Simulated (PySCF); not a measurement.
**Calculation of the molecule and its ions, with input and output: C$_{2}$H$_{4}$P (charge +3)**

- system: C$_{2}$H$_{4}$P, charge +3
- method: EOM-CCSD/pcSseg-1, RHF (PySCF 2.14.0)

Some settings of this run were made unusual or wrong on purpose. The geometry comes from this level: GFN2-xTB.

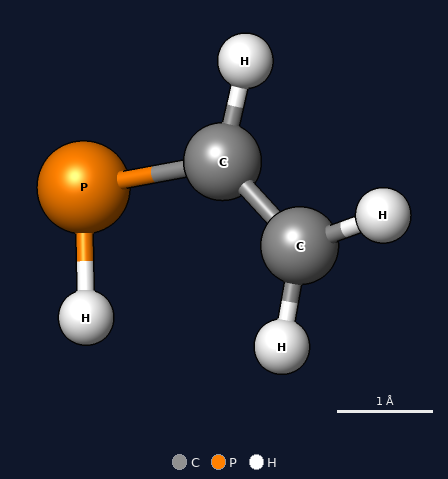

Figure 1. The input geometry (ball-and-stick view, seen at a tilt). Bond lengths as drawn: C–C 1.34 Å, C–H 1.08 to 1.09 Å, C–P 1.76 Å and H–P 1.37 Å.

## Input (run.py)
```python
import numpy
from pyscf import gto, cc

mol = gto.Mole()
mol.atom = 'mol.xyz'
mol.charge = 3
mol.verbose = 4
mol.basis = 'pcsseg-1'
mol.max_memory = 1860
mol.spin = 0
mol.build()

mf = mol.RHF()
mf.max_cycle = 53
mf.kernel()

mycc = cc.CCSD(mf, frozen=7)
mycc.kernel()
energy = mycc.e_tot
print('E(%s) = %.9f' % ('EOM-CCSD', energy))

e, vec = mycc.eaccsd(nroots=3)
roots = numpy.atleast_1d(e) * 27.211386
print('EOM-EA-CCSD roots (eV)')
for i, w in enumerate(roots, 1):
    print('%3d %10.4f' % (i, w))
```

## File mol.xyz
```
7
C2H4P
C      0.004510     0.374330    -0.866450
C     -0.178170     0.368090     0.462820
P      0.064920    -0.929080     1.623580
H      0.353200    -0.497900    -1.398870
H     -0.191740     1.259240    -1.460420
H     -0.528720     1.281210     0.943700
H      0.476000    -1.855900     0.695650
```

Hardware: 1 thread of Arm Neoverse V1, 24 GiB of memory available, shared host.

Command:
```bash
OMP_NUM_THREADS=1 python run.py
```

## Output
```
PySCF version 2.14.0

[INPUT] num. atoms = 7
[INPUT] num. electrons = 28
[INPUT] charge = 3
[INPUT] spin (= nelec alpha-beta = 2S) = 0
[INPUT] symmetry False subgroup None
[INPUT] Mole.unit = angstrom
[INPUT] Symbol           X                Y                Z      unit          X                Y                Z       unit  Magmom
[INPUT]  1 C      0.004510000000   0.374330000000  -0.866450000000 AA    0.008522664822   0.707381180208  -1.637353200629 Bohr   0.0
[INPUT]  2 C     -0.178170000000   0.368090000000   0.462820000000 AA   -0.336692503614   0.695589289191   0.874603044971 Bohr   0.0
[INPUT]  3 P      0.064920000000  -0.929080000000   1.623580000000 AA    0.122681020007  -1.755706747811   3.068121541321 Bohr   0.0
[INPUT]  4 H      0.353200000000  -0.497900000000  -1.398870000000 AA    0.667451267196  -0.940894637421  -2.643481183870 Bohr   0.0
[INPUT]  5 H     -0.191740000000   1.259240000000  -1.460420000000 AA   -0.362336087124   2.379618725097  -2.759793826837 Bohr   0.0
[INPUT]  6 H     -0.528720000000   1.281210000000   0.943700000000 AA   -0.999135996580   2.421136008054   1.783334543752 Bohr   0.0
[INPUT]  7 H      0.476000000000  -1.855900000000   0.695650000000 AA    0.899509635293  -3.507142714580   1.314587978554 Bohr   0.0

nuclear repulsion = 89.0134308016893
number of shells = 36
number of NR pGTOs = 140
number of NR cGTOs = 78
basis = pcsseg-1
ecp = {}

******** <class 'pyscf.scf.hf.RHF'> ********
method = RHF
initial guess = minao
damping factor = 0
level_shift factor = 0
DIIS = <class 'pyscf.scf.diis.CDIIS'>
diis_start_cycle = 1
diis_space = 8
diis_damp = 0
SCF conv_tol = 1e-09
SCF conv_tol_grad = None
SCF max_cycles = 53
direct_scf = True
direct_scf_tol = 1e-13
Set gradient conv threshold to 3.16228e-05
Initial guess from minao.
init E= -418.990915481077
  HOMO = -0.33569804366844  LUMO = -0.299501675914332  gap/eV = 0.98495
cycle= 1 E= -416.600865800463  delta_E= 2.39  |g|= 0.759  |ddm|= 2.34
  HOMO = -1.26234423765013  LUMO = -1.07728651957893  gap/eV = 5.03568
cycle= 2 E= -416.814525157284  delta_E= -0.214  |g|= 0.265  |ddm|= 1.26
  HOMO = -1.14781754468322  LUMO = -0.937668885601592  gap/eV = 5.71844
cycle= 3 E= -416.835734562657  delta_E= -0.0212  |g|= 0.112  |ddm|= 0.353
  HOMO = -1.14413270599512  LUMO = -0.933824447212725  gap/eV = 5.72278
cycle= 4 E= -416.84184802235  delta_E= -0.00611  |g|= 0.0544  |ddm|= 0.131
  HOMO = -1.14778587501277  LUMO = -0.923486880046351  gap/eV = 6.10349
cycle= 5 E= -416.844472606841  delta_E= -0.00262  |g|= 0.0284  |ddm|= 0.0926
  HOMO = -1.1465642159275  LUMO = -0.922536099857112  gap/eV = 6.09612
cycle= 6 E= -416.846109577836  delta_E= -0.00164  |g|= 0.0227  |ddm|= 0.0716
  HOMO = -1.1477216589928  LUMO = -0.919243373791357  gap/eV = 6.21721
cycle= 7 E= -416.847360698163  delta_E= -0.00125  |g|= 0.0158  |ddm|= 0.0812
  HOMO = -1.14646448910139  LUMO = -0.917342448460747  gap/eV = 6.23473
cycle= 8 E= -416.848317275688  delta_E= -0.000957  |g|= 0.015  |ddm|= 0.0679
  HOMO = -1.14633375787027  LUMO = -0.917187824560838  gap/eV = 6.23538
cycle= 9 E= -416.848560449509  delta_E= -0.000243  |g|= 0.0155  |ddm|= 0.0162
  HOMO = -1.14772551978069  LUMO = -0.916459683843488  gap/eV = 6.29306
cycle= 10 E= -416.847751548375  delta_E= 0.000809  |g|= 0.0123  |ddm|= 0.0826
  HOMO = -1.14429873339861  LUMO = -0.915159120872385  gap/eV = 6.23521
cycle= 11 E= -416.848014252936  delta_E= -0.000263  |g|= 0.0064  |ddm|=  0.1
  HOMO = -1.14303070443009  LUMO = -0.913982755617251  gap/eV = 6.23271
cycle= 12 E= -416.848228795614  delta_E= -0.000215  |g|= 0.00247  |ddm|= 0.0851
  HOMO = -1.14281912019013  LUMO = -0.914139529076063  gap/eV = 6.22269
cycle= 13 E= -416.848242118861  delta_E= -1.33e-05  |g|= 0.000967  |ddm|= 0.0212
  HOMO = -1.14256622449194  LUMO = -0.914309588591635  gap/eV = 6.21118
cycle= 14 E= -416.84824589461  delta_E= -3.78e-06  |g|= 0.000396  |ddm|= 0.0103
  HOMO = -1.14251611913933  LUMO = -0.914349631930754  gap/eV = 6.20873
cycle= 15 E= -416.848245974816  delta_E= -8.02e-08  |g|= 0.000208  |ddm|= 0.00217
  HOMO = -1.14262637270537  LUMO = -0.914296162707579  gap/eV = 6.21318
cycle= 16 E= -416.848245994649  delta_E= -1.98e-08  |g|= 5.23e-05  |ddm|= 0.000352
  HOMO = -1.14259863272162  LUMO = -0.914292659467698  gap/eV = 6.21252
cycle= 17 E= -416.848245998134  delta_E= -3.49e-09  |g|= 2.54e-05  |ddm|= 0.000295
  HOMO = -1.14259911114594  LUMO = -0.914300853479354  gap/eV = 6.21231
cycle= 18 E= -416.84824599911  delta_E= -9.76e-10  |g|= 9.78e-06  |ddm|= 0.000166
  HOMO = -1.14259820424999  LUMO = -0.914300868038133  gap/eV = 6.21229
Extra cycle  E= -416.848245999247  delta_E= -1.37e-10  |g|= 6.68e-06  |ddm|= 1.86e-05
converged SCF energy = -416.848245999247

******** <class 'pyscf.cc.ccsd.CCSD'> ********
CC2 = 0
CCSD nocc = 7, nmo = 71
frozen orbitals 7
max_cycle = 50
direct = 0
conv_tol = 1e-07
conv_tol_normt = 1e-05
diis_space = 6
diis_start_cycle = 0
diis_start_energy_diff = 1e+09
Init t2, MP2 energy = -417.197890571282  E_corr(MP2) -0.349644572034883
Init E_corr(CCSD) = -0.349644572079371
cycle = 1  E_corr(CCSD) = -0.365579214493169  dE = -0.0159346424  norm(t1,t2) = 0.095694
cycle = 2  E_corr(CCSD) = -0.384124005854865  dE = -0.0185447914  norm(t1,t2) = 0.0499003
cycle = 3  E_corr(CCSD) = -0.385003995106453  dE = -0.000879989252  norm(t1,t2) = 0.0401152
cycle = 4  E_corr(CCSD) = -0.391124327780005  dE = -0.00612033267  norm(t1,t2) = 0.0246883
cycle = 5  E_corr(CCSD) = -0.393215748512037  dE = -0.00209142073  norm(t1,t2) = 0.0175141
cycle = 6  E_corr(CCSD) = -0.392897430733012  dE = 0.000318317779  norm(t1,t2) = 0.0146426
cycle = 7  E_corr(CCSD) = -0.393050744605843  dE = -0.000153313873  norm(t1,t2) = 0.0123307
cycle = 8  E_corr(CCSD) = -0.394195759677033  dE = -0.00114501507  norm(t1,t2) = 0.0111834
cycle = 9  E_corr(CCSD) = -0.395077217420265  dE = -0.000881457743  norm(t1,t2) = 0.0097762
cycle = 10  E_corr(CCSD) = -0.394898653591255  dE = 0.000178563829  norm(t1,t2) = 0.00802624
cycle = 11  E_corr(CCSD) = -0.395396722520394  dE = -0.000498068929  norm(t1,t2) = 0.00592371
cycle = 12  E_corr(CCSD) = -0.395395405406905  dE = 1.31711349e-06  norm(t1,t2) = 0.00774399
cycle = 13  E_corr(CCSD) = -0.395387061386464  dE = 8.34402044e-06  norm(t1,t2) = 0.00583883
cycle = 14  E_corr(CCSD) = -0.395382512482081  dE = 4.54890438e-06  norm(t1,t2) = 0.00331446
cycle = 15  E_corr(CCSD) = -0.395420560433255  dE = -3.80479512e-05  norm(t1,t2) = 0.00270363
cycle = 16  E_corr(CCSD) = -0.395371720541745  dE = 4.88398915e-05  norm(t1,t2) = 0.00248962
cycle = 17  E_corr(CCSD) = -0.395396216266583  dE = -2.44957248e-05  norm(t1,t2) = 0.00225346
cycle = 18  E_corr(CCSD) = -0.395477826178815  dE = -8.16099122e-05  norm(t1,t2) = 0.00173302
cycle = 19  E_corr(CCSD) = -0.39550352995662  dE = -2.57037778e-05  norm(t1,t2) = 0.00107676
cycle = 20  E_corr(CCSD) = -0.395517011799738  dE = -1.34818431e-05  norm(t1,t2) = 0.000819918
cycle = 21  E_corr(CCSD) = -0.395539876397379  dE = -2.28645976e-05  norm(t1,t2) = 0.000510183
cycle = 22  E_corr(CCSD) = -0.395545849185917  dE = -5.97278854e-06  norm(t1,t2) = 0.000320876
cycle = 23  E_corr(CCSD) = -0.395563391837459  dE = -1.75426515e-05  norm(t1,t2) = 0.00017758
cycle = 24  E_corr(CCSD) = -0.39556138374492  dE = 2.00809254e-06  norm(t1,t2) = 0.000147371
cycle = 25  E_corr(CCSD) = -0.395562566453545  dE = -1.18270862e-06  norm(t1,t2) = 0.000134437
cycle = 26  E_corr(CCSD) = -0.395559405980647  dE = 3.1604729e-06  norm(t1,t2) = 0.000122915
cycle = 27  E_corr(CCSD) = -0.395554119415822  dE = 5.28656482e-06  norm(t1,t2) = 0.000105521
cycle = 28  E_corr(CCSD) = -0.395549219721639  dE = 4.89969418e-06  norm(t1,t2) = 9.40723e-05
cycle = 29  E_corr(CCSD) = -0.395547485567113  dE = 1.73415453e-06  norm(t1,t2) = 7.21115e-05
cycle = 30  E_corr(CCSD) = -0.395542129099141  dE = 5.35646797e-06  norm(t1,t2) = 6.061e-05
cycle = 31  E_corr(CCSD) = -0.395542295761948  dE = -1.66662807e-07  norm(t1,t2) = 3.84587e-05
cycle = 32  E_corr(CCSD) = -0.395541958565439  dE = 3.37196509e-07  norm(t1,t2) = 2.50677e-05
cycle = 33  E_corr(CCSD) = -0.395541412371254  dE = 5.46194185e-07  norm(t1,t2) = 1.76755e-05
cycle = 34  E_corr(CCSD) = -0.395541871037208  dE = -4.58665954e-07  norm(t1,t2) = 1.38289e-05
cycle = 35  E_corr(CCSD) = -0.395541920819394  dE = -4.97821864e-08  norm(t1,t2) = 1.03683e-05
cycle = 36  E_corr(CCSD) = -0.39554218886805  dE = -2.68048656e-07  norm(t1,t2) = 6.37937e-06
cycle = 37  E_corr(CCSD) = -0.39554239120591  dE = -2.0233786e-07  norm(t1,t2) = 4.18159e-06
cycle = 38  E_corr(CCSD) = -0.395542479829129  dE = -8.86232192e-08  norm(t1,t2) = 3.02828e-06
```

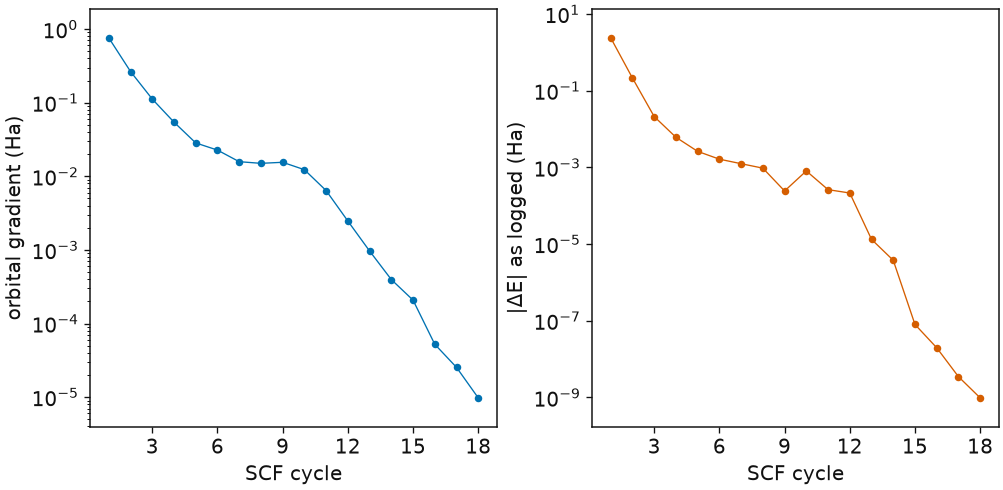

Figure 2. Convergence of the self-consistent field: orbital gradient and size of the energy change against the SCF cycle. The residual falls almost steadily, with no more than small rises.

```
CCSD converged
E(CCSD) = -417.2437884790762  E_corr = -0.3955424798291293
E(EOM-CCSD) = -417.243788479

******** <class 'pyscf.cc.eom_rccsd.EOMEA'> ********
max_space = 20
max_cycle = 50
conv_tol = 1e-07
partition = None
EOM-CCSD root 0 E = -0.9501817428359537  qpwt = 0.922468  conv = True
EOM-CCSD root 1 E = -0.8179395299513886  qpwt = 0.714164  conv = True
EOM-CCSD root 2 E = -0.7826930159404677  qpwt = 0.105716  conv = True
EOM-EA-CCSD roots (eV)
  1   -25.8558
  2   -22.2573
  3   -21.2982
```

## What the run reported

- outcome: converged
- total energy: −417.243788 hartree
- SCF energy: −416.848246 hartree
- correlation energy: −0.395542 hartree
- basis functions: 78
- T1 diagnostic: 0.120
- HOMO of the SCF reference: −31.09 eV
- LUMO of the SCF reference: −24.88 eV
- wall time: 24 s
- peak memory: 0.49 GiB

Some settings of this run were drawn to be unusual or wrong (tied set to false; solver set to DIIS (from DIIS); charge set to 3 (from -1); max_iter set to 53). It converged; results that depend on the unusual settings are not reference values. Also noted for this run: large T1 diagnostic.
